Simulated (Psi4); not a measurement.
# Single-point calculation of ZnNH$_{3}$S

The run: single-point calculation of ZnNH$_{3}$S, SMILES [NH2][Zn][SH]. Method and program: B3LYP/def2-TZVPP, RKS, dispersion D4 (Psi4 1.11).

The geometry was optimised with PBE0/def2-TZVP.

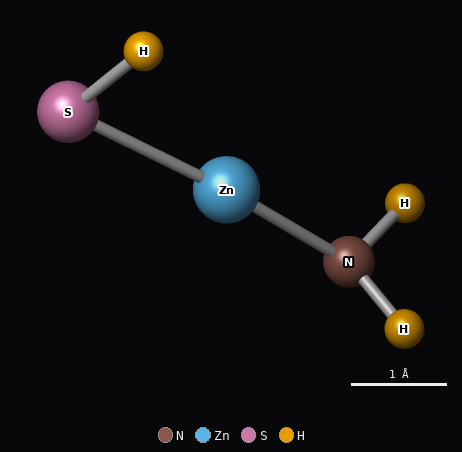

The structure (ball-and-stick view, seen at a tilt). Sticks mark near contacts. Bond lengths as drawn: H–N 1.01 Å, H–S 1.34 Å, N–Zn 1.81 Å and S–Zn 2.16 Å.

**The input (input.in)**
```
memory 3.3 GB

molecule system {
  0 1
  N     -1.006743     0.190462    -1.182764
  Zn     0.138634     0.013491     0.213766
  S      1.380907    -0.070486     1.974121
  H     -0.676027     0.684445    -1.999218
  H     -1.503752    -0.633660    -1.488970
  H      2.290307    -0.869161     1.388989
  units angstrom
  symmetry c1
}

set {
  basis def2-TZVPP
  scf_type df
  dft_radial_points 99
  dft_spherical_points 590
}

e_tot = energy("b3lyp-d4")
print_variables()
```

Machine: 2 threads of Intel Xeon @ 2.50GHz (Skylake/Cascade Lake), 189 GiB of memory available, shared host.

Launched with:
```bash
psi4 -n 2 input.in input.out
```

**What the program printed**
```
Psi4 1.11 release

   => Loading Basis Set <=

    Name: DEF2-TZVPP
    Role: ORBITAL
    Keyword: BASIS

   => B3LYP-D4(BJ,EEQ)ATM: Empirical Dispersion <=

        a1 =       0.408680
        a2 =       4.538071
       alp =      16.000000
        s6 =       1.000000
        s8 =       2.029294
        s9 =       1.000000
        ga =       3.000000
        gc =       2.000000
        wf =       6.000000

         ---------------------------------------------------------
                                   SCF
                              RKS Reference
                        2 Threads,   3147 MiB Core
         ---------------------------------------------------------

  ==> Geometry <==

    Molecular point group: c1
    Full point group: C1

    Geometry (in Angstrom), charge = 0, multiplicity = 1:

       Center              X                  Y                   Z               Mass
    ------------   -----------------  -----------------  -----------------  -----------------
         N           -1.352336545161     0.186466894639    -1.697293428302    14.003074004430
         ZN          -0.206959545161     0.009495894639    -0.300763428302    63.929142010000
         S            1.035313454839    -0.074481105361     1.459591571698    31.972071174400
         H           -1.021620545161     0.680449894639    -2.513747428302     1.007825032230
         H           -1.849345545161    -0.637655105361    -2.003499428302     1.007825032230
         H            1.944713454839    -0.873156105361     0.874459571698     1.007825032230

  Running in c1 symmetry.

  Rotational constants: A =      5.01637  B =      0.08572  C =      0.08544 [cm^-1]
  Rotational constants: A = 150386.92168  B =   2569.87276  C =   2561.33290 [MHz]
  Nuclear repulsion =  231.785732915414144

  Charge       = 0
  Multiplicity = 1
  Electrons    = 56
  Nalpha       = 28
  Nbeta        = 28

  ==> Algorithm <==

  SCF Algorithm Type is DF.
  DIIS enabled.
  MOM disabled.
  Fractional occupation disabled.
  Guess Type is SAD.
  Energy threshold   = 1.00e-06
  Density threshold  = 1.00e-06
  Integral threshold = 1.00e-12

  ==> Primary Basis <==

  Basis Set: DEF2-TZVPP
    Blend: DEF2-TZVPP
    Number of shells: 61
    Number of basis functions: 179
    Number of Cartesian functions: 209
    Spherical Harmonics?: true
    Max angular momentum: 4

  ==> DFT Potential <==

   => LibXC <=

    Version 7.1.2

   => Composite Functional: B3LYP-D4BJEEQATM <=

    B3LYP-d4bjeeqatm Hyb-GGA Exchange-Correlation Functional

    Deriv               =              1
    GGA                 =           TRUE
    Meta                =          FALSE

    Exchange Hybrid     =           TRUE
    MP2 Hybrid          =          FALSE

   => Exchange Functionals <=

    0.0800   Slater exchange
    0.7200         Becke 88

   => Exact (HF) Exchange <=

    0.2000               HF

   => Correlation Functionals <=

    0.1900   Vosko, Wilk & Nusair (VWN5_RPA)
    0.8100   Lee, Yang & Parr

   => LibXC Density Thresholds  <==

    XC_HYB_GGA_XC_B3LYP:  1.00E-15

   => Molecular Quadrature <=

    Radial Scheme          =       TREUTLER
    Pruning Scheme         =           NONE
    Nuclear Scheme         =       TREUTLER

    Blocking Scheme        =         OCTREE
    BS radius alpha        =              1
    Pruning alpha          =              1
    Radial Points          =             99
    Spherical Points       =            590
    Total Points           =         334973
    Total Blocks           =           2487
    Max Points             =            256
    Max Functions          =            169
    Weights Tolerance      =       1.00E-15

   => Loading Basis Set <=

    Name: (DEF2-TZVPP AUX)
    Role: JKFIT
    Keyword: DF_BASIS_SCF

  ==> Integral Setup <==

  DFHelper Memory: AOs need 0.127 GiB; user supplied 1.266 GiB.
  SCF_SUBTYPE=INCORE selected. In-core MEM_DF algorithm will be used.
  Using in-core AOs.

  ==> MemDFJK: Density-Fitted J/K Matrices <==

    J tasked:                   Yes
    K tasked:                   Yes
    wK tasked:                   No
    Memory [MiB]:              1296
    Algorithm:                 Core
    Schwarz Cutoff:           1E-12
    Mask sparsity (%):       7.4904
    Fitting Condition:        1E-10

   => Auxiliary Basis Set <=

  Basis Set: (DEF2-TZVPP AUX)
    Blend: DEF2-UNIVERSAL-JKFIT
    Number of shells: 139
    Number of basis functions: 523
    Number of Cartesian functions: 685
    Spherical Harmonics?: true
    Max angular momentum: 6

  Cached 100.0% of DFT collocation blocks in 1.039 [GiB].

  Minimum eigenvalue in the overlap matrix is 1.0923522877E-03.
  Reciprocal condition number of the overlap matrix is 1.6956740516E-04.
    Using symmetric orthogonalization.

  ==> Pre-Iterations <==

  SCF Guess: Superposition of Atomic Densities via on-the-fly atomic UHF (no occupation information).

   -------------------------
    Irrep   Nso     Nmo
   -------------------------
     A        179     179
   -------------------------
    Total     179     179
   -------------------------

  ==> Iterations <==

                           Total Energy        Delta E     RMS |[F,P]|

   @DF-RKS iter SAD: -2231.28751020921891   -2.23129e+03   0.00000e+00
   @DF-RKS iter   1: -2231.25378082917996    3.37294e-02   2.39364e-02 DIIS/ADIIS
   @DF-RKS iter   2: -2180.81587653525867    5.04379e+01   5.42280e-02 DIIS/ADIIS
   @DF-RKS iter   3: -2233.81123390663470   -5.29954e+01   5.46683e-03 DIIS/ADIIS
   @DF-RKS iter   4: -2233.85467034960493   -4.34364e-02   5.76985e-03 DIIS/ADIIS
   @DF-RKS iter   5: -2234.27907539427270   -4.24405e-01   1.29646e-03 DIIS/ADIIS
   @DF-RKS iter   6: -2234.30009576138218   -2.10204e-02   5.89092e-04 DIIS/ADIIS
   @DF-RKS iter   7: -2234.30436283086237   -4.26707e-03   1.67309e-04 DIIS/ADIIS
   @DF-RKS iter   8: -2234.30473621137844   -3.73381e-04   3.55700e-05 DIIS
   @DF-RKS iter   9: -2234.30475217030562   -1.59589e-05   7.05755e-06 DIIS
   @DF-RKS iter  10: -2234.30475284002114   -6.69716e-07   1.81624e-06 DIIS
   @DF-RKS iter  11: -2234.30475288273055   -4.27094e-08   4.06787e-07 DIIS
  Energy and wave function converged.

  ==> Post-Iterations <==

   Electrons on quadrature grid:
      Ntotal   =   55.9999997525 ; deviation = -2.475e-07

    Orbital Energies [Eh]
    ---------------------

    Doubly Occupied:

       1A   -347.288840     2A    -88.844014     3A    -42.241091
       4A    -37.220447     5A    -37.220252     6A    -37.217573
       7A    -14.290092     8A     -7.921981     9A     -5.884250
      10A     -5.881236    11A     -5.877642    12A     -4.853406
      13A     -3.245276    14A     -3.244751    15A     -3.240976
      16A     -0.822146    17A     -0.713724    18A     -0.534053
      19A     -0.531489    20A     -0.526809    21A     -0.523508
      22A     -0.523499    23A     -0.457943    24A     -0.398366
      25A     -0.371191    26A     -0.312902    27A     -0.258581
      28A     -0.252375

    Virtual:

      29A     -0.034678    30A     -0.006279    31A     -0.005647
      32A      0.024931    33A      0.054979    34A      0.099307
      35A      0.116615    36A      0.133644    37A      0.165291
      38A      0.182427    39A      0.201894    40A      0.209039
      41A      0.232163    42A      0.269693    43A      0.270229
      44A      0.274354    45A      0.325142    46A      0.348621
      47A      0.353334    48A      0.384417    49A      0.413379
      50A      0.430163    51A      0.465423    52A      0.479578
      53A      0.501157    54A      0.511477    55A      0.545439
      56A      0.555885    57A      0.562327    58A      0.611923
      59A      0.656912    60A      0.805323    61A      0.821435
      62A      0.840785    63A      0.842864    64A      0.913784
      65A      0.992367    66A      1.035714    67A      1.109388
      68A      1.117650    69A      1.157185    70A      1.170792
      71A      1.192202    72A      1.243558    73A      1.247540
      74A      1.374422    75A      1.429836    76A      1.447242
      77A      1.476990    78A      1.508983    79A      1.526379
      80A      1.535743    81A      1.552124    82A      1.580166
      83A      1.590918    84A      1.627668    85A      1.649543
      86A      1.756214    87A      1.796270    88A      1.821481
      89A      1.852157    90A      1.890520    91A      1.913600
      92A      1.926707    93A      1.999123    94A      2.136160
      95A      2.199385    96A      2.203389    97A      2.315823
      98A      2.330230    99A      2.387007   100A      2.559003
     101A      2.597332   102A      2.685835   103A      2.835112
     104A      2.936154   105A      3.169497   106A      3.210029
     107A      3.264824   108A      3.286594   109A      3.316583
     110A      3.319206   111A      3.344931   112A      3.511429
     113A      3.548776   114A      3.609721   115A      3.662726
     116A      3.731256   117A      3.745152   118A      3.767399
     119A      3.796736   120A      3.829805   121A      3.834167
     122A      3.834417   123A      3.862946   124A      3.911529
     125A      3.952373   126A      3.977835   127A      3.985010
     128A      4.039413   129A      4.125693   130A      4.182461
     131A      4.187686   132A      4.256584   133A      4.286084
     134A      4.384344   135A      4.494313   136A      4.560263
     137A      4.655729   138A      4.715064   139A      4.769509
     140A      4.779689   141A      4.785028   142A      4.948703
     143A      4.964063   144A      5.143896   145A      5.370191
     146A      5.479030   147A      5.524465   148A      5.564253
     149A      5.627514   150A      5.719171   151A      5.936831
     152A      6.414621   153A      6.461277   154A      6.761878
     155A      6.778996   156A      6.779523   157A      6.838243
     158A      7.229085   159A      8.836632   160A      9.161272
     161A      9.224223   162A     14.205585   163A     14.205587
     164A     14.208890   165A     14.208919   166A     14.211257
     167A     14.211274   168A     14.217546   169A     14.217768
     170A     14.239660   171A     14.964156   172A     14.964361
     173A     14.973728   174A     14.974176   175A     15.030931
     176A     15.033023   177A     15.170847   178A     19.748385
     179A     32.257132

    Final Occupation by Irrep:
              A
    DOCC [    28 ]
    NA   [    28 ]
    NB   [    28 ]

  @DF-RKS Final Energy: -2234.30475288273055

   => Energetics <=

    Nuclear Repulsion Energy =            231.7857329154141439
    One-Electron Energy =               -3571.0628523943269101
    Two-Electron Energy =                1189.5055802123547437
    DFT Exchange-Correlation Energy =     -84.5277124786500877
    Empirical Dispersion Energy =          -0.0055011375222538
    VV10 Nonlocal Energy =                  0.0000000000000000
    Total Energy =                      -2234.3047528827305541

Computation Completed

Properties will be evaluated at   0.000000,   0.000000,   0.000000 [a0]

Properties computed using the SCF density matrix

 Multipole Moments:

 ------------------------------------------------------------------------------------
     Multipole            Electronic (a.u.)      Nuclear  (a.u.)        Total (a.u.)
 ------------------------------------------------------------------------------------

 L = 1.  Multiply by 2.5417464519 to convert [e a0] to [Debye]
 Dipole X            :          0.1450313           -0.0687473            0.0762840
 Dipole Y            :          0.4831602           -0.8161990           -0.3330388
 Dipole Z            :          1.5351771           -2.2549705           -0.7197934
 Magnitude           :                                                    0.7967663

 ------------------------------------------------------------------------------------

	total time  =         77 seconds =       1.28 minutes

  Variable Map:
  ----------------------------------------------------------------------------
  "B3LYP-D4(BJ,EEQ)ATM DISPERSION CORRECTION ENERGY" =>      -0.005501137522
  "CURRENT ENERGY"                                   =>   -2234.304752882731
  "CURRENT REFERENCE ENERGY"                         =>   -2234.304752882731
  "DD SOLVATION ENERGY"                              =>       0.000000000000
  "DFT FUNCTIONAL TOTAL ENERGY"                      =>   -2234.299251745208
  "DFT TOTAL ENERGY"                                 =>   -2234.304752882731
  "DFT VV10 ENERGY"                                  =>       0.000000000000
  "DFT XC ENERGY"                                    =>     -84.527712478650
  "DISPERSION CORRECTION ENERGY"                     =>      -0.005501137522
  "GRID ELECTRONS ALPHA"                             =>      27.999999876244
  "GRID ELECTRONS BETA"                              =>      27.999999876244
  "GRID ELECTRONS TOTAL"                             =>      55.999999752488
  "NUCLEAR REPULSION ENERGY"                         =>     231.785732915414
  "ONE-ELECTRON ENERGY"                              =>   -3571.062852394327
  "PCM POLARIZATION ENERGY"                          =>       0.000000000000
  "PE ENERGY"                                        =>       0.000000000000
  "SCF ITERATION ENERGY"                             =>   -2234.304752882731
  "SCF ITERATIONS"                                   =>      11.000000000000
  "SCF TOTAL ENERGY"                                 =>   -2234.304752882731
  "TWO-ELECTRON ENERGY"                              =>    1189.505580212355
  "XC GRID RADIAL POINTS"                            =>      99.000000000000
  "XC GRID SPHERICAL POINTS"                         =>     590.000000000000
  "XC GRID TOTAL POINTS"                             =>  334973.000000000000

  Array Variable Map:
  ----------------------------------------------------------------------------
  "CURRENT DIPOLE"                                   =>       0.076283956611 ... -0.719793369991 1 by 3
  "SCF DIPOLE"                                       =>       0.076283956611 ... -0.719793369991 1 by 3
  "SCF TOTAL ENERGIES"                               =>   -2231.287510209219 ... -2234.304752882731 1 by 12

    Psi4 run time: 0:01:18.06
```

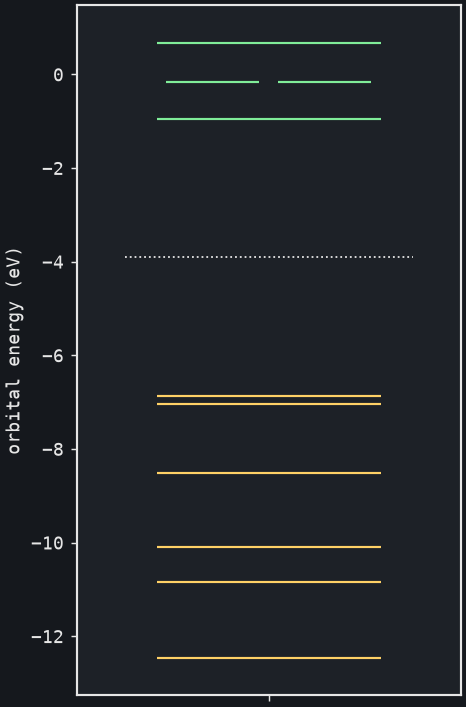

Orbital energies near the frontier; the dotted line parts filled from empty levels, and levels within 0.02 eV of each other stand side by side. Highest filled −6.87 eV, lowest empty −0.94 eV, 5.93 eV apart.

**Summary**

```json
{"quantity": "outcome", "value": "converged"}
{"quantity": "total energy", "value": "−2234.304753 hartree"}
{"quantity": "dispersion energy", "value": "−0.005501 hartree"}
{"quantity": "basis functions", "value": "179"}
{"quantity": "HOMO", "value": "−6.87 eV"}
{"quantity": "LUMO", "value": "−0.94 eV"}
{"quantity": "dipole moment", "value": "2.03 D"}
{"quantity": "wall time", "value": "84 s (CPU time 2 min)"}
{"quantity": "peak memory", "value": "1.5 GiB"}
```
